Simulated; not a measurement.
# Ag(100) / 1 layer LiF / Ag(100): current against voltage, part 2 of 2

Wanted: I(V), the biased transmission and the potential profile of Ag(100) / 1 layer LiF / Ag(100).

unnamed code; plane-wave DFT, PBE+D3(BJ), PAW files; relaxation of a short slab with its lowest layers held; PAW set soft_1 (the session's first sound run).

So far. Step 2 (Relaxing the junction's middle): The largest force component on a free atom ends at 0.023 eV/Å, under the tolerance of 0.03, after 4 steps.

## (3) Current against voltage

This step: plane-wave DFT, PBE, PAW files; density and current solved under bias between two reservoirs (Landauer), middle relaxed in a short slab, bulk layers laid on; PAW set soft_1.

System of this step: Ag(100) / 1 layer LiF / Ag(100). The cell holds 27 atoms: 25 Ag, 1 F and 1 Li. Cell: a = 2.889 Å, b = 2.889 Å, c = 66.314 Å, α = 90.0°, β = 90.0°, γ = 90.0°. It derives from LiF and Ag. Regions: left lead, 13 atoms (13 Ag); barrier, 2 atoms (1 F and 1 Li); right lead, 12 atoms (12 Ag). Vacuum lies along c.

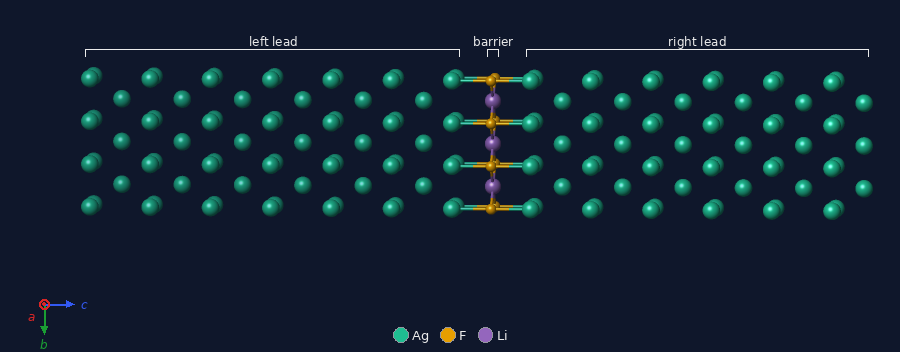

The cell of this step (silver teal, fluorine orange, lithium purple). 1×3×1 cells are drawn. Some periodic images of atoms are drawn too.

The input, input.yaml:

```yaml
crystal:
  lattice:
    - [2.8893797293, 0.0, 0.0]
    - [0.0, 2.8893797293, 0.0]
    - [0.0, 0.0, 66.3138063266]
  atoms:
    - { symbol: Ag, position: [0.0, 0.0, 0.1055587122] }
    - { symbol: Ag, position: [0.5, 0.5, 0.1363682844] }
    - { symbol: Ag, position: [0.0, 0.0, 0.1671778565] }
    - { symbol: Ag, position: [0.5, 0.5, 0.1979874287] }
    - { symbol: Ag, position: [0.0, 0.0, 0.2287970008] }
    - { symbol: Ag, position: [0.5, 0.5, 0.259606573] }
    - { symbol: Ag, position: [0.0, 0.0, 0.2904161451] }
    - { symbol: Ag, position: [0.5, 0.5, 0.3212257172] }
    - { symbol: Ag, position: [0.0, 0.0, 0.3520352894] }
    - { symbol: Ag, position: [0.5, 0.5, 0.3828448615] }
    - { symbol: Ag, position: [0.0, 0.0, 0.4136544337] }
    - { symbol: Ag, position: [0.5, 0.5, 0.444666104] }
    - { symbol: Ag, position: [0.0, 0.0, 0.4752441808] }
    - { symbol: F, position: [0.0, 0.0, 0.5153682079] }
    - { symbol: Li, position: [0.5, 0.5, 0.5153367103] }
    - { symbol: Ag, position: [0.0, 0.0, 0.5558071428] }
    - { symbol: Ag, position: [0.5, 0.5, 0.5863455663] }
    - { symbol: Ag, position: [0.0, 0.0, 0.6171551385] }
    - { symbol: Ag, position: [0.5, 0.5, 0.6479647106] }
    - { symbol: Ag, position: [0.0, 0.0, 0.6787742828] }
    - { symbol: Ag, position: [0.5, 0.5, 0.7095838549] }
    - { symbol: Ag, position: [0.0, 0.0, 0.740393427] }
    - { symbol: Ag, position: [0.5, 0.5, 0.7712029992] }
    - { symbol: Ag, position: [0.0, 0.0, 0.8020125713] }
    - { symbol: Ag, position: [0.5, 0.5, 0.8328221435] }
    - { symbol: Ag, position: [0.0, 0.0, 0.8636317156] }
    - { symbol: Ag, position: [0.5, 0.5, 0.8944412878] }
kpoints:
  mp_grid: { grid: [7, 7, 1] }
hamiltonian:
  xc: pbe
  pseudopotentials: { kind: paw, paw: { folder: soft_1 } }
scf:
  occupations: { method: fermi_dirac, width: 0.1 }
  max_iter: 80
output:
  current_voltage:
    leads: [[4, 6], [21, 23]]
    bias: [0.25, 0.5, 1.0]
    kmesh: [18, 18]
    de: 0.036
    electrode_ends: [12, 15]
  write_potential: true
  write_density: true
  volumetric_format: npy
  elf: true
```

Run with:

```
dft run input.yaml --threads 4 --pin off --max-ram 15360MiB --backend cpu --events-out ev --progress --plain --runs-dir out
```

Numbers of over 12 decimals in the logs are rounded to 6 here.

The log of the run:

```text
[...]
Crystal: 27 atoms, lattice volume = 553.622 Å³
Basis set: ecut = 420 eV, 10737 PW (Γ)
Bands: 291, of which v1, the nominal top of the filled ones, is band 243 counted from 1 (242 counted from 0)
Symmetry: 8 space group operations
[...]
k-points: 10 of 49
[...]
SCF iter   1: F=—  HF=-190787.293707 eV  |F-HF|=—  |Δ(HF+E_count)|=         —  Δρ=6.61e-2  dr2=4.60e1  ethr=3.10e-3  ⟨swp⟩=5.3  Hψ=9120  notcnv=0  defer=193
[...]
SCF iter  10: F=-190779.760182 eV  HF=-190779.760182 eV  |F-HF|=2.71e-9  |Δ(HF+E_count)|=   1.70e-7  Δρ=3.09e-6  dr2=5.24e-8  ethr=2.06e-11  ⟨swp⟩=12.9  Hψ=16249  notcnv=0
SCF 1 converged in 10 iterations: F = -190779.760182 eV  dr2 = 5.24e-8
[...]
bias +0 V, iteration  1: dr2 5.75e-2 eV, mean Fermi level 12.6484 eV
bias +0 V, iteration  2: dr2 6.09e-3 eV, mean Fermi level 12.6442 eV
bias +0 V, iteration  3: dr2 1.84e-4 eV, mean Fermi level 12.6465 eV
bias +0 V, iteration  4: dr2 2.65e-5 eV, mean Fermi level 12.6469 eV
bias +0 V, iteration  5: dr2 3.85e-6 eV, mean Fermi level 12.6473 eV
bias +0 V, iteration  6: dr2 4.61e-7 eV, mean Fermi level 12.6474 eV
bias +0 V, iteration  7: dr2 2.39e-8 eV, mean Fermi level 12.6475 eV
bias +0.25 V, iteration  1: dr2 8.26e0 eV, mean Fermi level 12.6463 eV
bias +0.25 V, iteration  2: dr2 1.13e0 eV, mean Fermi level 12.6450 eV
bias +0.25 V, iteration  3: dr2 2.16e-2 eV, mean Fermi level 12.6442 eV
bias +0.25 V, iteration  4: dr2 2.48e-4 eV, mean Fermi level 12.6442 eV
bias +0.25 V, iteration  5: dr2 8.30e-5 eV, mean Fermi level 12.6441 eV
bias +0.25 V, iteration  6: dr2 1.02e-5 eV, mean Fermi level 12.6441 eV
bias +0.25 V, iteration  7: dr2 4.25e-7 eV, mean Fermi level 12.6441 eV
bias +0.25 V, iteration  8: dr2 9.01e-8 eV, mean Fermi level 12.6441 eV
bias +0.5 V, iteration  1: dr2 1.13e-4 eV, mean Fermi level 12.6403 eV
bias +0.5 V, iteration  2: dr2 3.58e-5 eV, mean Fermi level 12.6405 eV
bias +0.5 V, iteration  3: dr2 3.25e-7 eV, mean Fermi level 12.6405 eV
bias +0.5 V, iteration  4: dr2 9.37e-8 eV, mean Fermi level 12.6405 eV
bias +1 V, iteration  1: dr2 7.93e-5 eV, mean Fermi level 12.6327 eV
bias +1 V, iteration  2: dr2 2.80e-5 eV, mean Fermi level 12.6334 eV
bias +1 V, iteration  3: dr2 6.65e-6 eV, mean Fermi level 12.6335 eV
bias +1 V, iteration  4: dr2 1.73e-7 eV, mean Fermi level 12.6336 eV
bias +1 V, iteration  5: dr2 1.95e-8 eV, mean Fermi level 12.6336 eV
transmission: 205 of 2035 steps passed
transmission: 407 of 2035 steps passed
[...]
transmission: 2035 of 2035 steps passed
[...]
SCF converged after 10 iterations
Free energy (F): -190779.760182 eV
[...]
Internal energy: -190779.585581 eV  (E = F + TS)
E sigma→0 (E₀):  -190779.672881 eV
Entropy (-TS):   -0.174601 eV (-6.467 meV/atom)
Fermi energy:    12.642541 eV
[...]
--- Band table (eV; the first three rows and the last of 10) ---
  k-point 0: bands = [... 239 lower, 9.7793, 9.7793, 9.8196, 9.8196, 9.8417, 9.8417, 10.0110, 10.3209, ... 44 higher]
  k-point 1: bands = [... 239 lower, 9.7587, 9.7814, 9.7873, 9.8106, 10.0679, 10.3559, 10.8266, 11.1322, ... 44 higher]
  k-point 2: bands = [... 239 lower, 9.7354, 9.9237, 10.2680, 10.6482, 11.1072, 11.4851, 12.0587, 12.4086, ... 44 higher]
  k-point 9: bands = [... 239 lower, 14.8823, 15.1976, 15.2015, 15.2899, 15.4765, 15.7233, 15.8767, 15.8798, ... 44 higher]
--- Current–voltage curve ---
  leads      : [4, 6] from 7.00 to 27.43 and [21, 23] from 38.88 to 59.31 Å, reservoirs outside 20.00 and 46.31
  electrodes : end at 31.52 and 36.86 Å
  density    : 315 bands, filled at a thermal energy of 1.000e-1 eV; current at 300 K
  bias (V)   current (A)   every other point   every other energy   edges, levels   drop (V)   electrons moved   misfit (meV)   iterations
        +0      0.0000e0            0.0000e0             0.0000e0        0.0000e0     +0.000            0.00e0           66.8   7
     +0.25     1.4064e-6           1.4057e-6            1.4068e-6      2.2555e-10     +0.236           3.54e-3           66.7   8
      +0.5     2.8031e-6           2.8170e-6            2.8031e-6      4.9086e-11     +0.471           7.09e-3           66.3   4
        +1     5.6288e-6           5.6706e-6            5.6285e-6      1.4490e-10     +0.941           1.42e-2           65.6   5
  At 0 V the conductance is 5.6308e-6 S, 6.7447e13 S/m².
```

It took 9.4 min on 4 threads of Intel Xeon Platinum 8375C at 2.90GHz (Ice Lake), shared host; peak memory 4.5 GiB.

This run has no spin polarisation although its electron count is odd.

Numbers from this step:

| Property | Result |
| --- | --- |
| free energy | -190779.7602 eV |
| energy at zero smearing | -190779.6729 eV |
| Fermi energy | 12.64 eV |
| conductance at 0 V | 6.74e13 S/m² |
| conductance at 0 V per cell | 0.07267 G₀ |
| current at 0.25 V | 1.41e-6 A |
| voltage drop at 0.25 V | 0.2356 V |
| current at 0.5 V | 2.80e-6 A |
| voltage drop at 0.5 V | 0.4711 V |
| current at 1 V | 5.63e-6 A |
| voltage drop at 1 V | 0.9409 V |
| cell area | 8.349 Å² |
| I/V at the lowest positive bias, per cell | 0.07261 G₀ |

Cell area 8.349 Å². The current through one cell, I by bias:

| bias (V) | current through one cell, I (μA) |
| --- | --- |
| 0.000 | 0 |
| 0.250 | 1.41 |
| 0.500 | 2.80 |
| 1.000 | 5.63 |

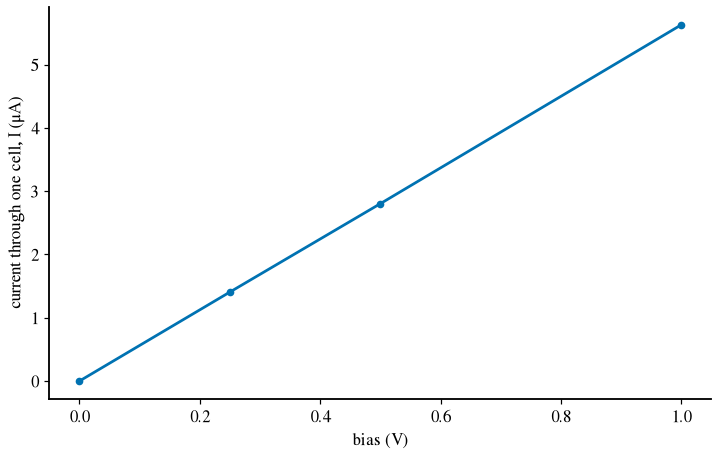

Current through one cell, I, plotted against bias.

Curves for up to five of the biases; the window between the two Fermi levels is ±V/2. The transmission per spin, zone mean by energy, zero at the mean Fermi level; read off at these points:

| energy (eV) | 0 V | 0.25 V | 0.5 V | 1 V |
| --- | --- | --- | --- | --- |
| -0.6 | - | - | - | 0.0663 |
| -0.4 | - | - | 0.0689 | 0.0679 |
| -0.2 | 0.0701 | 0.0701 | 0.0697 | 0.0701 |
| 0.0 | 0.0725 | 0.0728 | 0.0722 | 0.0721 |
| 0.2 | 0.0756 | 0.0752 | 0.0755 | 0.0748 |
| 0.4 | - | - | 0.0786 | 0.0783 |
| 0.6 | - | - | - | 0.0824 |

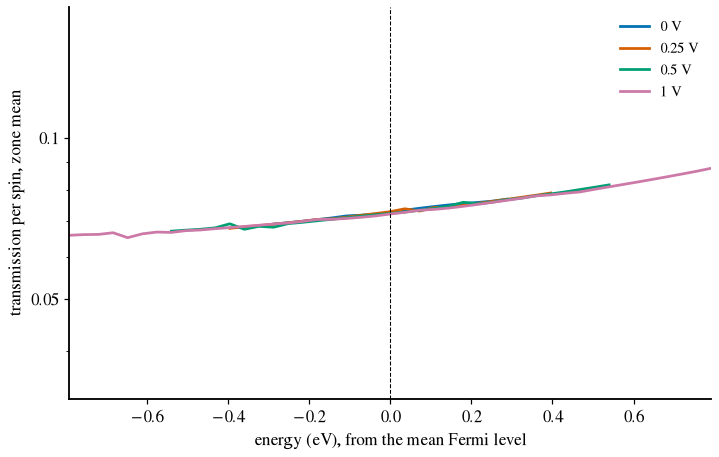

Transmission per spin, zone mean against energy.

Table of open channels of the leads at 0 V, zone mean by energy, zero at the Fermi level:

| energy (eV) | channels left | channels right |
| --- | --- | --- |
| -0.288 | 0.892 | 0.892 |
| -0.252 | 0.904 | 0.904 |
| -0.216 | 0.904 | 0.904 |
| -0.180 | 0.904 | 0.904 |
| -0.144 | 0.904 | 0.904 |
| -0.108 | 0.904 | 0.904 |
| -0.072 | 0.892 | 0.904 |
| -0.036 | 0.904 | 0.904 |
| 0.000 | 0.904 | 0.929 |
| 0.036 | 0.929 | 0.929 |
| 0.072 | 0.929 | 0.929 |
| 0.108 | 0.954 | 0.954 |
| 0.144 | 0.954 | 0.954 |
| 0.180 | 0.954 | 0.954 |
| 0.216 | 0.954 | 0.954 |
| 0.252 | 0.941 | 0.929 |
| 0.288 | 0.929 | 0.929 |

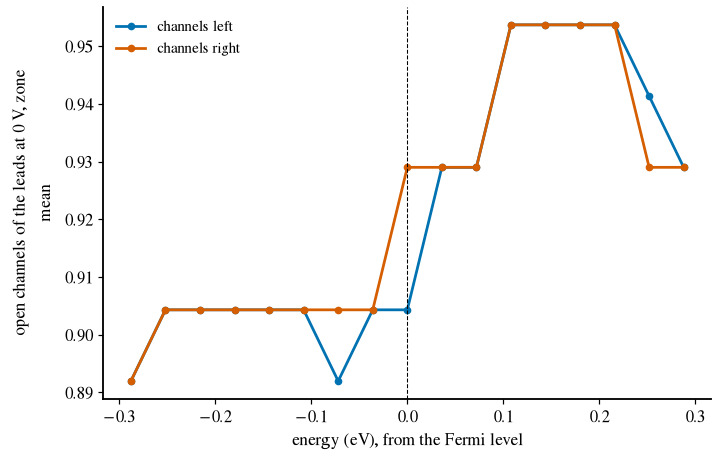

Open channels of the leads at 0 V, zone mean against energy.

Table of Hartree potential energy less that at 0 V, planar mean by z:

| z (Å) | 0.25 V (eV) | 0.5 V (eV) | 1 V (eV) |
| --- | --- | --- | --- |
| 0 | -0.0037 | -0.00635 | -0.0150 |
| 5 | 0.108 | 0.215 | 0.430 |
| 10 | 0.119 | 0.237 | 0.475 |
| 15 | 0.117 | 0.232 | 0.465 |
| 20 | 0.114 | 0.227 | 0.453 |
| 25 | 0.113 | 0.227 | 0.452 |
| 30 | 0.111 | 0.221 | 0.442 |
| 35 | -0.0462 | -0.0916 | -0.179 |
| 40 | -0.121 | -0.242 | -0.483 |
| 45 | -0.121 | -0.243 | -0.486 |
| 50 | -0.122 | -0.245 | -0.488 |
| 55 | -0.128 | -0.254 | -0.509 |
| 60 | -0.128 | -0.257 | -0.514 |
| 65 | -0.0338 | -0.0662 | -0.136 |

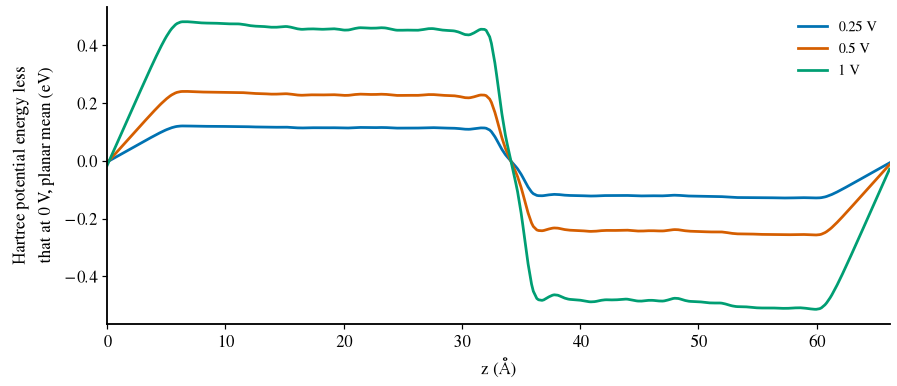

Hartree potential energy less that at 0 V, planar mean, plotted against z.

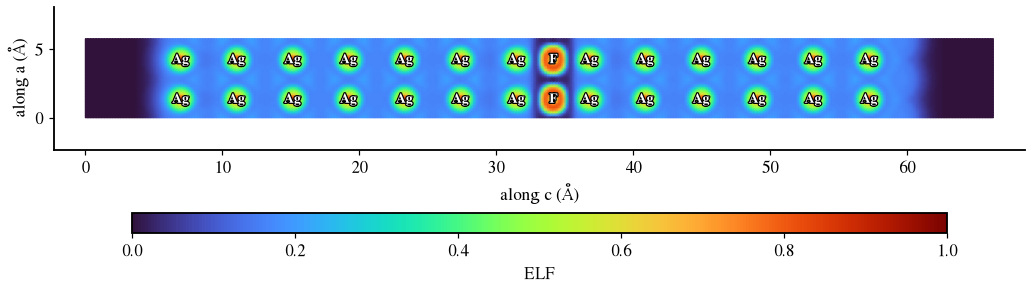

ELF in the ca plane at fractional y = 0.000, with atoms of Ag and F within 0.2 Å of it. It is the smooth field of the valence electrons, not physical close to the nuclei. The map starts off the cell's origin, so that atoms lie inside it.

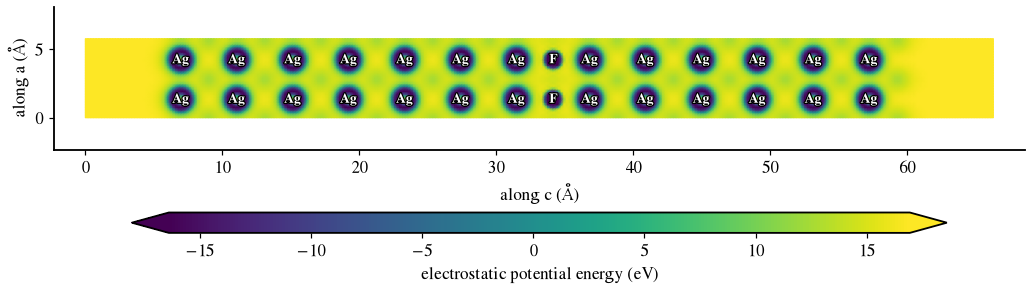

Electrostatic potential energy in the ca plane at fractional y = 0.000, with atoms of Ag and F within 0.2 Å of it. With pseudopotentials it is smooth inside the atoms' cores, unlike the true potential. The map starts off the cell's origin, so that atoms lie inside it.

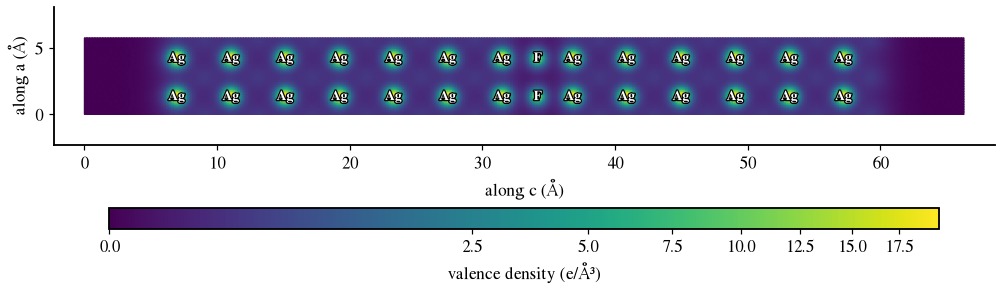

Valence density in the ca plane at fractional y = 0.000, with atoms of Ag and F within 0.2 Å of it. It is the smooth field of the valence electrons, not physical close to the nuclei. The map starts off the cell's origin, so that atoms lie inside it. The colour scale is stretched toward low values.

The biased cycles converged, and the potential of a lead differs from one period to the next by at most 67 meV, more than the few hundredths of an eV wanted.

By hand: at 1 V the transmission averages 0.0726 per spin between −V/2 and V/2, so I ≈ G0 T V = 7.748×10⁻⁵ S × 0.0726 × 1 V = 5.6e-6 A, against 5.6e-6 A from the program's sum.

## (4) Differences of the sweep

This step: plane-wave DFT, PBE, PAW files; density and current solved under bias between two reservoirs (Landauer), differences of the sweep; PAW set soft_1.

Table of dI/dV by differences by bias:

| bias (V) | dI/dV by differences (G0 a cell) |
| --- | --- |
| 0.125 | 0.0726 |
| 0.375 | 0.0721 |
| 0.750 | 0.0729 |

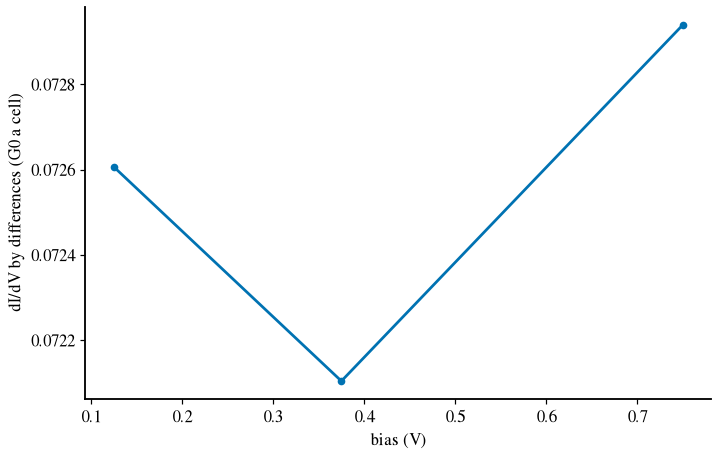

dI/dV by differences against bias.

## (5) Outcome

```yaml
conductance_at_0_v: 6.7e13 S/m²
current_density_at_0p25_v: 1.68e13 A/m²
current_density_at_0p5_v: 3.36e13 A/m²
current_density_at_1_v: 6.74e13 A/m²
voltage_drop_at_1_v: 0.941 V
```

What this shows: The junction passes 6.7e13 A/m² at 1 V and has a conductance of 6.7e13 S/m² at 0 V. With 0.073 G0 per surface cell the junction lies between tunnelling and contact. 94.1 % of the bias falls between the cuts in the two leads at 1 V, the rest at the reservoirs. I/V changes by a factor of 1.0 from 0.25 to 1 V: the curve is close to ohmic. The leads' potential fails to repeat by up to 67 meV, more than the few hundredths of an eV wanted. On every other k-point the current differs by up to 0.74 % (at 1 V), a sign, though no proof, that the mesh serves. A semilocal functional makes the barrier's gap too small, which is expected to leave the current too high. The LiF is strained by 1.5 % in plane.

[Logs are printed without paths, hosts, clocks, repeated set-up lines and the standing remarks that a program may print on its own settings, such as how far it seeks lower states.]

[Hosts, paths, dates, database ids (printed as entryN), source tags and the programs' standing remarks are cut or masked in the printed files.]
